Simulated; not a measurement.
# Composition and structure: SiO₂–B₂O₃ glasses

Seven cells of 84 to 106 atoms were melted with Guillot and Sator's pair potential (2007) with the boron terms of Wang and co-workers (2018) and cooled at 100 K/ps. Neighbours are counted within 1.9 Å of B and 2.1 Å of Si in all cells; bars show the error that counting so few atoms brings.

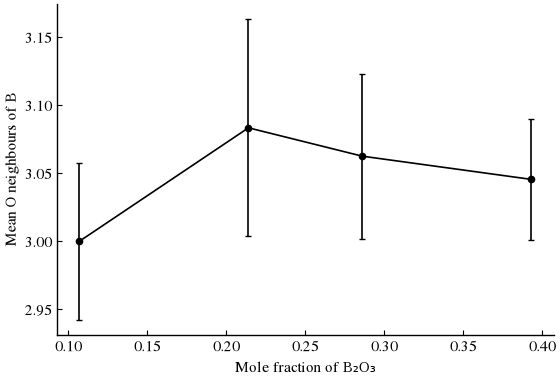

The mean number of O neighbours of a B atom stays between 3.00 and 3.08, with no trend beyond the scatter of cells this small. Cells with fewer than six B atoms have no point for B. Every Si atom has four O neighbours in all of the cells.

Unless a measurement is named, the values are calculated.

What the underlying runs cost (SCF, PBE, k-mesh 1×1×1, cutoff 420 eV), on shared hosts:

| formula | atoms | hardware | wall time |
| --- | --- | --- | --- |
| SiO2 | 84 | 4 threads of Arm Neoverse V2 | 8.8 s |
| Si27B2O57 | 86 | 4 threads of Arm Neoverse V1 | 12 s |
| Si13B2O29 | 88 | 4 threads of Intel Xeon Platinum 8375C at 2.90GHz (Ice Lake) | 6.2 s |
| Si25B6O59 | 90 | 4 threads of Intel Xeon 6975P-C (Granite Rapids) | 5.2 s |
| Si11B6O31 | 96 | 4 threads of Arm Neoverse V2 | 9.2 s |
| Si5B4O16 | 100 | 4 threads of Arm Neoverse V1 | 13 s |
| Si17B22O67 | 106 | 4 threads of Intel Xeon at 2.50GHz (Skylake/Cascade Lake) | 41 s |
